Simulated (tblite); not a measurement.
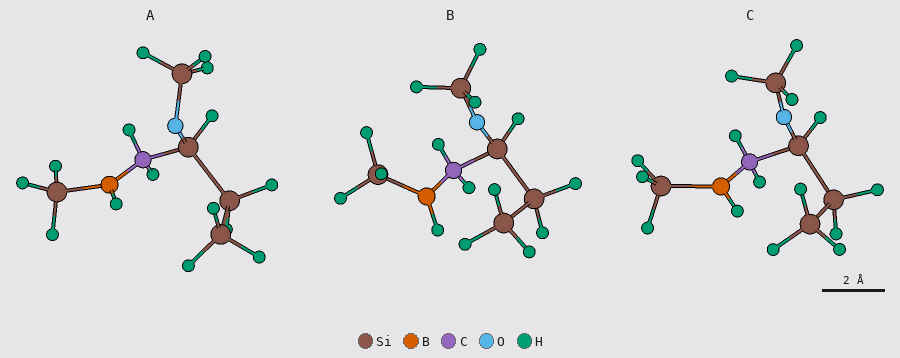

3 geometries from one relaxation of CH$_{15}$BOSi$_{5}$, in shuffled order. Style: ball-and-stick. Shown at a tilt.

Theory: tblite, GFN2-xTB geometry optimisation, gas phase. 

> Put them in the order of the run, from the start to the converged end.

A, C, B. They are steps 0, 66, 206, at +1.680 eV, +0.213 eV relative to the last. The energy falls by 1.680 eV in 206 geometry steps. An H atom moves most after the best rigid fit: 2.54 Å. By element the largest moves are H 2.54 Å, Si 1.39 Å, O 1.17 Å, C 1.02 Å, B 1.00 Å. Some distances before and after: Si–Si 2.748 → 3.231 Å, Si–Si 2.207 → 2.323 Å, O–Si 1.727 → 1.619 Å, Si–Si 2.226 → 2.309 Å. Among the angles between lasting bonds that change: Si–O–Si 106.9° → 168.8°, Si–Si–H 106.0° → 120.7°, O–Si–Si 112.7° → 103.9°. Among other motions, groups turn about B–C by about 75°. Cost: 3 s on 1 thread of Arm Neoverse V1, with other jobs on the host.
